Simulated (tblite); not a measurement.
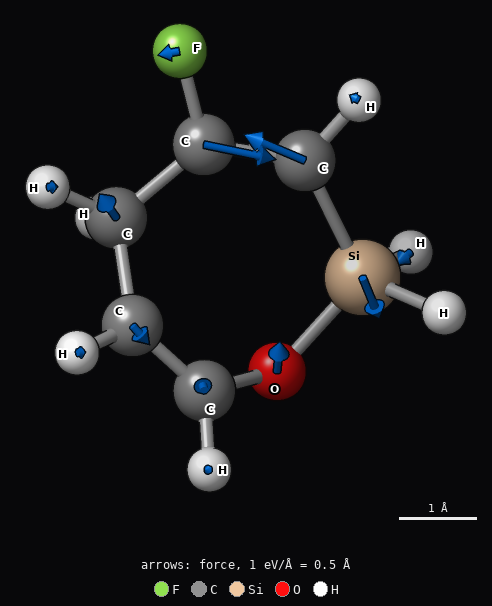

Starting geometry of C5H7FOSi with the computed forces as blue arrows. A ball-and-stick model, seen from a free direction.

Method: GFN2-xTB geometry optimisation, gas phase (tblite 0.8.0). 

Q: What follows when this structure is relaxed?

A: It isn't relaxed: the largest force vector, on a C atom, is 2.02 eV/Å. The final displacements have little in common with the starting forces (cosine between the two patterns 0.13). Over 94 geometry steps the energy falls by 0.276 eV. The largest move after the best rigid fit is that of an H atom, 0.87 Å. By element the largest moves are H 0.87 Å, O 0.57 Å, F 0.48 Å, C 0.23 Å, Si 0.14 Å. Some distances before and after: C–Si 1.827 → 1.877 Å, O–Si 1.668 → 1.633 Å, C–O 1.379 → 1.346 Å, C–C 1.353 → 1.323 Å. Among the angles between lasting bonds that change: Si–O–C 119.5° → 133.2°, Si–C–H 114.6° → 121.9°, C–C–Si 126.6° → 119.6°. Among other motions, torsion angles change about O–Si by about 55°, C–Si by about 35°, C–O by about 35°. Cost: 2 s on 1 thread of Intel(R) Xeon(R) Processor @ 2.50GHz, on a shared host.
